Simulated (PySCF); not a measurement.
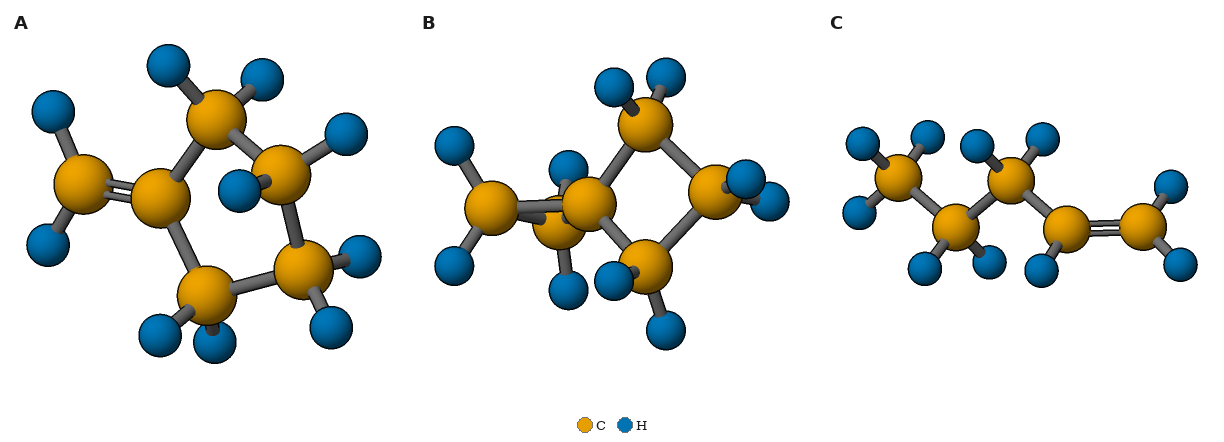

Simulated data, not a measurement (program: PySCF).

**Match each picture to its SMILES.**
(1) C=CCCC
(2) C=C1CCCC1
(3) C1CC2(C1)CC2

A is (2), B is (3), C is (1).

Run times: 3 timed runs behind this (inputs of 15 to 16 atoms) needed 23 to 75 s of wall time each, on one thread of Arm Neoverse V1. The hosts were shared, so the times are rough.
